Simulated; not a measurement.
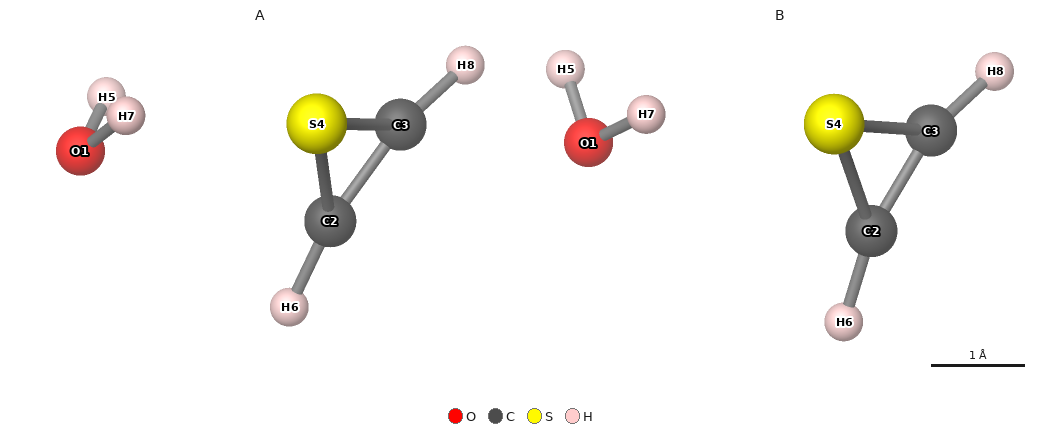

Two geometries of C2H4OS, drawn at one scale. One is the start of a relaxation, the other its converged end. A ball-and-stick model, seen face on.

All numbers below come from RKS PBE0-D4/def2-TZVP. Settings: force threshold 0.005 eV/Å; at most 200 steps.

Which of the two is the end point?

Structure B is the relaxed one. The energy falls by 0.089 eV in 25 accepted moves (34 points after the start). Largest force component: 1.2 eV/Å at the start, 0.0049 eV/Å at the end. The line search rejected the trial steps at points 2, 9, 12, 15, 19, 22, 23, 25 and more of the run, counted from 0. The forces were under the threshold at step 20 (counted from 0), but the run went on from there. The atom that moves furthest after the best rigid fit is H5 (0.73 Å). Largest moves by element: H 0.73 Å, C 0.26 Å, O 0.20 Å, S 0.10 Å. Near-neighbour distances that change, for instance: C2–S4 1.864 → 1.833 Å, C2–C3 1.294 → 1.271 Å, C2–H6 1.092 → 1.074 Å, O1–H7 0.987 → 0.970 Å. Bond angles that change, for instance: H5–O1–H7 101.4° → 105.0°. Cost: 93 s on 2 threads of Arm Neoverse V2 (shared host).

Limits of the set-up: the start holds two separate molecules, 2.3 Å apart at their closest, whose relative position is a soft coordinate.
